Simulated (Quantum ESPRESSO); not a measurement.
**FeCo: magnetism against a distortion at fixed volume**

Aim: follow moments and order energies of FeCo with a distortion at fixed volume.

Main program and level: Quantum ESPRESSO 7.5; PBE; plane waves with GBRV 1.5 PBE potentials, no spin-orbit coupling.

**1. Set-up**

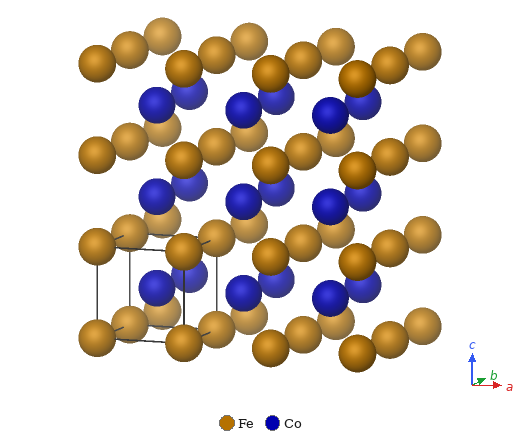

The starting structure, seen slightly off an axis (iron orange, cobalt blue). 3×2×3 cells are drawn. Some periodic images of atoms are drawn too.

The lattice constants were typed from memory of published values and not checked against a source.

**2. Factor along z 0.92, ferro ++**

Lengths along Cartesian z scale by the factor and those normal to it by its inverse root. Atoms keep their fractional places. Seeded atoms are those given a starting moment.

Input file pw.in:

```
&CONTROL
  calculation = 'scf'
  prefix = 'pwscf'
  outdir = './tmp'
  pseudo_dir = './pseudo'
  disk_io = 'nowf'
  tprnfor = .true.
  tstress = .true.
/
&SYSTEM
  ibrav = 0
  celldm(1) = 8
  nat = 2
  ntyp = 2
  ecutwfc = 40
  ecutrho = 280
  nbnd = 26
  occupations = 'smearing'
  smearing = 'fd'
  degauss = 0.00367493
  nspin = 2
  starting_magnetization(1) = 0.175
  starting_magnetization(2) = 0.1176
/
&ELECTRONS
  conv_thr = 4d-09
  electron_maxstep = 150
  mixing_beta = 0.3
/
ATOMIC_SPECIES
Fe     55.8450 fe_pbe_v1.5.uspp.F.UPF
Co     58.9332 co_pbe_v1.2.uspp.F.UPF
CELL_PARAMETERS alat
   0.7035989890152    0.0000000000000    0.0000000000000
   0.0000000000000    0.7035989890152    0.0000000000000
   0.0000000000000    0.0000000000000    0.6208789668764
ATOMIC_POSITIONS crystal
Fe      0.0000000000    0.0000000000    0.0000000000
Co      0.5000000000    0.5000000000    0.5000000000
K_POINTS automatic
12 12 12 0 0 0
```

The run is started by

```
> OMP_NUM_THREADS=1 mpirun -n 4 pw.x -nk 4 -in pw.in > pw.out
```

Output:

```text
Program PWSCF v.7.5 starts

     Message from routine setup:
     using ibrav=0 with symmetry is DISCOURAGED, use correct ibrav instead

     K-points division:     npool     =       4
     Subspace diagonalization in iterative solution of the eigenvalue problem:

     bravais-lattice index     =            0
     lattice parameter (alat)  =       8.0000  a.u.
     unit-cell volume          =     157.3719 (a.u.)^3
     number of atoms/cell      =            2
     number of atomic types    =            2
     number of electrons       =        33.00
     number of Kohn-Sham states=           26
     kinetic-energy cutoff     =      40.0000  Ry
     charge density cutoff     =     280.0000  Ry
     scf convergence threshold =      4.0E-09
     mixing beta               =       0.3000
     number of iterations used =            8  plain     mixing
     Exchange-correlation= SLA  PW   PBE  PBE
                           (   1   4   3   4   0   0   0)

     celldm(1)=   8.000000  celldm(2)=   0.000000  celldm(3)=   0.000000
     celldm(4)=   0.000000  celldm(5)=   0.000000  celldm(6)=   0.000000

     crystal axes: (cart. coord. in units of alat)
               a(1) = (   0.703599   0.000000   0.000000 )
               a(2) = (   0.000000   0.703599   0.000000 )
               a(3) = (   0.000000   0.000000   0.620879 )

     reciprocal axes: (cart. coord. in units 2 pi/alat)
               b(1) = (  1.421264  0.000000  0.000000 )
               b(2) = (  0.000000  1.421264  0.000000 )
               b(3) = (  0.000000  0.000000  1.610620 )

     PseudoPot. # 1 for Fe read from file:
     fe_pbe_v1.5.uspp.F.UPF
     Pseudo is Ultrasoft + core correction, Zval = 16.0

     PseudoPot. # 2 for Co read from file:
     co_pbe_v1.2.uspp.F.UPF
     Pseudo is Ultrasoft + core correction, Zval = 17.0

     atomic species   valence    mass     pseudopotential
     Fe               16.00    55.84500     Fe( 1.00)
     Co               17.00    58.93320     Co( 1.00)

     Starting magnetic structure
     atomic species   magnetization
     Fe              0.175
     Co              0.118

     16 Sym. Ops., with inversion, found

   Cartesian axes

     site n.     atom                  positions (alat units)
         1        Fe     tau(   1) = (   0.0000000   0.0000000   0.0000000  )
         2        Co     tau(   2) = (   0.3517995   0.3517995   0.3104395  )

     number of k points=   196  Fermi-Dirac smearing, width (Ry)=  0.0037

     Number of k-points >= 100: set verbosity='high' to print them.

     Dense  grid:    12331 G-vectors     FFT dimensions: (  30,  30,  27)

     Smooth grid:     5351 G-vectors     FFT dimensions: (  24,  24,  20)

     Check: negative core charge=   -0.000060
     Generating pointlists ...
     new r_m :   0.2419 (alat units)  1.9352 (a.u.) for type    1
     new r_m :   0.2419 (alat units)  1.9352 (a.u.) for type    2

     Initial potential from superposition of free atoms

     starting charge      31.0000, renormalised to      33.0000
     Starting wfcs are   26 randomized atomic wfcs

     Self-consistent Calculation

     iteration #  1     ecut=    40.00 Ry     beta= 0.30
     Davidson diagonalization with overlap
     ethr =  1.00E-02,  avg # of iterations =  3.6

     total energy              =    -540.63505297 Ry
     estimated scf accuracy    <      24.60191564 Ry

     total magnetization       =     1.24 Bohr mag/cell
     absolute magnetization    =     1.27 Bohr mag/cell

     iteration #  2     ecut=    40.00 Ry     beta= 0.30
     Davidson diagonalization with overlap
     ethr =  1.00E-02,  avg # of iterations =  3.0

     total energy              =    -547.31737733 Ry
     estimated scf accuracy    <      37.75471718 Ry

     total magnetization       =     0.75 Bohr mag/cell
     absolute magnetization    =     0.76 Bohr mag/cell

     [... further iterations left out ...]

     iteration # 20     ecut=    40.00 Ry     beta= 0.30
     Davidson diagonalization with overlap
     ethr =  7.96E-10,  avg # of iterations =  1.0

     total energy              =    -548.83950655 Ry
     estimated scf accuracy    <       0.00000005 Ry

     total magnetization       =     4.47 Bohr mag/cell
     absolute magnetization    =     4.77 Bohr mag/cell

     iteration # 21     ecut=    40.00 Ry     beta= 0.30
     Davidson diagonalization with overlap
     ethr =  1.44E-10,  avg # of iterations =  1.2

     Magnetic moment per site  (integrated on atomic sphere of radius R)
     atom   1 (R=0.242)  charge= 14.3787  magn=  2.7897
     atom   2 (R=0.242)  charge= 15.5631  magn=  1.8043

     End of self-consistent calculation

     Number of k-points >= 100: set verbosity='high' to print the bands.

     the Fermi energy is    17.7311 ev

!    total energy              =    -548.83950656 Ry
     estimated scf accuracy    <          3.1E-09 Ry
     smearing contrib. (-TS)   =      -0.00089594 Ry
     internal energy E=F+TS    =    -548.83861061 Ry

     The total energy is F=E-TS. E is the sum of the following terms:
     one-electron contribution =    -278.62936190 Ry
     hartree contribution      =     158.73604927 Ry
     xc contribution           =     -61.91533973 Ry
     ewald contribution        =    -367.02995826 Ry

     total magnetization       =     4.47 Bohr mag/cell
     absolute magnetization    =     4.77 Bohr mag/cell

     convergence has been achieved in  21 iterations

     Forces acting on atoms (cartesian axes, Ry/au):

     atom    1 type  1   force =     0.00000000    0.00000000    0.00000000
     atom    2 type  2   force =     0.00000000    0.00000000    0.00000000

     Total force =     0.000000     Total SCF correction =     0.000000

     Computing stress (Cartesian axis) and pressure

          total   stress  (Ry/bohr**3)                   (kbar)     P=      -22.07
  -0.00049562   0.00000000   0.00000000          -72.91        0.00        0.00
   0.00000000  -0.00049562   0.00000000            0.00      -72.91        0.00
   0.00000000   0.00000000   0.00054110            0.00        0.00       79.60

=------------------------------------------------------------------------------=
   JOB DONE.
=------------------------------------------------------------------------------=
```

It took 69 s on 4 MPI ranks of Arm Neoverse N1, shared host; peak memory 0.35 GiB.

Spin moment in the atom's sphere by atom:

| atom | spin moment in the atom's sphere (μB) |
| --- | --- |
| Fe1 | 2.79 |
| Co2 | 1.80 |

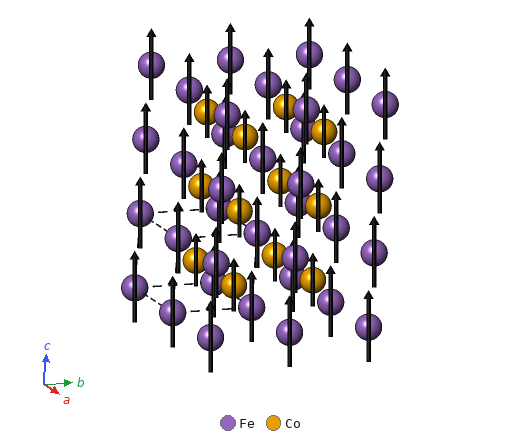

Spin moment in the atom's sphere as arrows, the longest 2.79 μB. Up and down stand for the sign. Arrows give size and sign along the axis of quantisation, drawn up and down the page. 2×2×3 cells are drawn. Some periodic images of atoms are drawn too.

Numbers from this step:

```yaml
smearing_term_ts: 0.01219 eV
pressure: -2.207 GPa
magnetization: 4.467 μB
absolute_magnetization: 4.774 μB
final_state: ferromagnetic
```

**3. Factor along z 0.92, no spin polarisation**

Edit pw.in of step 2 so:

```diff
@@ -16,3 +16,3 @@
   ecutrho = 280
-  nbnd = 26
+  nbnd = 24
   occupations = 'smearing'
@@ -20,5 +20,2 @@
   degauss = 0.00367493
-  nspin = 2
-  starting_magnetization(1) = 0.175
-  starting_magnetization(2) = 0.1176
 /
```

Output:

```text
     [... lines left out ...]
Program PWSCF v.7.5 starts
     [... lines left out ...]
     number of atoms/cell      =            2
     [... lines left out ...]
     number of electrons       =        33.00
     number of Kohn-Sham states=           24
     kinetic-energy cutoff     =      40.0000  Ry
     charge density cutoff     =     280.0000  Ry
     scf convergence threshold =      4.0E-09
     [... lines left out ...]
     16 Sym. Ops., with inversion, found
     [... lines left out ...]
     number of k points=   196  Fermi-Dirac smearing, width (Ry)=  0.0037
     [... lines left out ...]
     iteration # 21     ecut=    40.00 Ry     beta= 0.30
     [... lines left out ...]
     the Fermi energy is    17.1830 ev
!    total energy              =    -548.75623269 Ry
     estimated scf accuracy    <          1.4E-09 Ry
     smearing contrib. (-TS)   =      -0.00444998 Ry
     [... lines left out ...]
     convergence has been achieved in  21 iterations
     [... lines left out ...]
     Total force =     0.000000     Total SCF correction =     0.000000
     [... lines left out ...]
          total   stress  (Ry/bohr**3)                   (kbar)     P=     -211.78
     [... lines left out ...]
```

Wall time 32 s (4 MPI ranks); peak memory 0.28 GiB; 2.1 min of CPU time.

This step gave:

```yaml
smearing_term_ts: 0.06055 eV
pressure: -21.18 GPa
final_state: non-magnetic (no spin polarisation)
```

**4. Factor along z 1.08, ferro ++**

Edit pw.in of step 3 so:

```diff
@@ -16,3 +16,3 @@
   ecutrho = 280
-  nbnd = 24
+  nbnd = 26
   occupations = 'smearing'
@@ -20,2 +20,5 @@
   degauss = 0.00367493
+  nspin = 2
+  starting_magnetization(1) = 0.175
+  starting_magnetization(2) = 0.1176
 /
@@ -30,5 +33,5 @@
 CELL_PARAMETERS alat
-   0.7035989890152    0.0000000000000    0.0000000000000
-   0.0000000000000    0.7035989890152    0.0000000000000
-   0.0000000000000    0.0000000000000    0.6208789668764
+   0.6493924613408    0.0000000000000    0.0000000000000
+   0.0000000000000    0.6493924613408    0.0000000000000
+   0.0000000000000    0.0000000000000    0.7288579176375
 ATOMIC_POSITIONS crystal
```

Output:

```text
     [... lines left out ...]
Program PWSCF v.7.5 starts
     [... lines left out ...]
     number of atoms/cell      =            2
     [... lines left out ...]
     number of electrons       =        33.00
     number of Kohn-Sham states=           26
     kinetic-energy cutoff     =      40.0000  Ry
     charge density cutoff     =     280.0000  Ry
     scf convergence threshold =      4.0E-09
     [... lines left out ...]
     16 Sym. Ops., with inversion, found
     [... lines left out ...]
     number of k points=   196  Fermi-Dirac smearing, width (Ry)=  0.0037
     [... lines left out ...]
     iteration # 21     ecut=    40.00 Ry     beta= 0.30
     [... lines left out ...]
     Magnetic moment per site  (integrated on atomic sphere of radius R)
     atom   1 (R=0.242)  charge= 14.3706  magn=  2.8077
     atom   2 (R=0.242)  charge= 15.5574  magn=  1.8280
     [... lines left out ...]
     the Fermi energy is    17.7554 ev
!    total energy              =    -548.84198940 Ry
     estimated scf accuracy    <          2.6E-09 Ry
     smearing contrib. (-TS)   =      -0.00089508 Ry
     [... lines left out ...]
     total magnetization       =     4.51 Bohr mag/cell
     absolute magnetization    =     4.81 Bohr mag/cell
     convergence has been achieved in  21 iterations
     [... lines left out ...]
     Total force =     0.000000     Total SCF correction =     0.000000
     [... lines left out ...]
          total   stress  (Ry/bohr**3)                   (kbar)     P=      -23.14
     [... lines left out ...]
```

Wall time 78 s (4 MPI ranks); peak memory 0.35 GiB.

Numbers from this step:

```yaml
smearing_term_ts: 0.01218 eV
pressure: -2.314 GPa
magnetization: 4.511 μB
absolute_magnetization: 4.813 μB
final_state: ferromagnetic
largest_moment: 2.808 μB
```

**5. All points**

The runs not shown differ from these in the moved quantity alone.

States, by row:

| tetragonal | ferro ++ | no spin polarisation |
| --- | --- | --- |
| 0.92 | ferromagnetic | non-magnetic |
| 0.95 | ferromagnetic | non-magnetic |
| 0.98 | ferromagnetic | non-magnetic |
| 1 | ferromagnetic | non-magnetic |
| 1.02 | ferromagnetic | non-magnetic |
| 1.05 | ferromagnetic | non-magnetic |
| 1.08 | ferromagnetic | non-magnetic |

The largest site moment, ferro ++ by tetragonal:

| tetragonal (factor) | largest site moment, ferro ++ (μB) |
| --- | --- |
| 0.9200 | 2.79 |
| 0.9500 | 2.82 |
| 0.9800 | 2.84 |
| 1.0000 | 2.84 |
| 1.0200 | 2.84 |
| 1.0500 | 2.83 |
| 1.0800 | 2.81 |

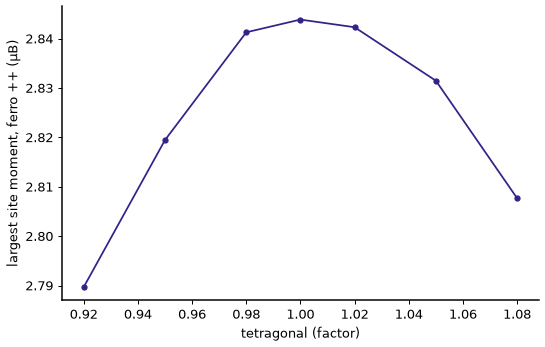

Largest site moment, ferro ++, plotted against tetragonal.

Table of energy less that of the parallel start, no spin polarisation by tetragonal:

| tetragonal (factor) | energy less that of the parallel start, no spin polarisation (meV a seeded atom) |
| --- | --- |
| 0.9200 | 566 |
| 0.9500 | 616 |
| 0.9800 | 650 |
| 1.0000 | 657 |
| 1.0200 | 650 |
| 1.0500 | 615 |
| 1.0800 | 560 |

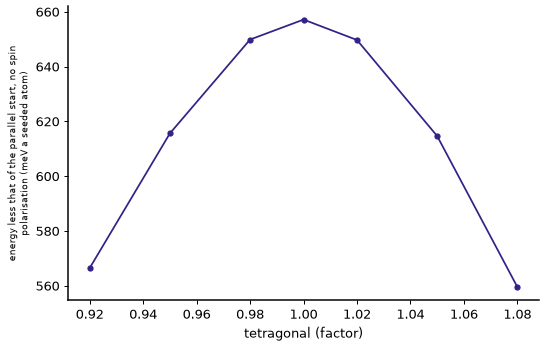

Energy less that of the parallel start, no spin polarisation, plotted against tetragonal.

Energy over the lowest against tetragonal; values in meV an atom:

| tetragonal (factor) | ferro ++ | no spin polarisation |
| --- | --- | --- |
| 0.9200 | 49.3 | 616 |
| 0.9500 | 20.1 | 636 |
| 0.9800 | 3.23 | 653 |
| 1.0000 | 0 | 657 |
| 1.0200 | 2.85 | 653 |
| 1.0500 | 14.6 | 629 |
| 1.0800 | 32.4 | 592 |

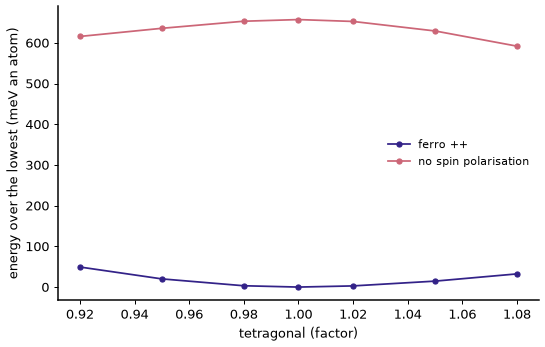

Energy over the lowest against tetragonal.

**6. Outcome**

```yaml
moment_parallel_start: 2.79 to 2.84 μB
states_met_from_these_starts: ferromagnetic
```

**Reading.** The moment of the parallel start goes from 2.79 μB at 0.92 to 2.81 μB at 1.08, by way of 2.84 μB. The net moment of the cell goes from 4.47 to 4.51 μB. The radius of the spheres follows the nearest distance, so part of the change of the site moments is the spheres'. Only a parallel start was run beside the spinless one, so opposed or spiral orders, which may lie lower, are not probed.

[Logs and program files are shortened in this print: banners, set-up blocks, solver, clock and traceback lines can be left out without a mark of their own.]

[Logs are printed without paths, hosts, clocks, repeated set-up lines and the standing remarks that a program may print on its own settings, such as how far it seeks lower states.]

[Hosts, paths, dates, database ids (printed as entryN), source tags and the programs' standing remarks are cut or masked in the printed files.]

[Where a cell is said to come from a database of computed structures, the database is the Materials Project.]
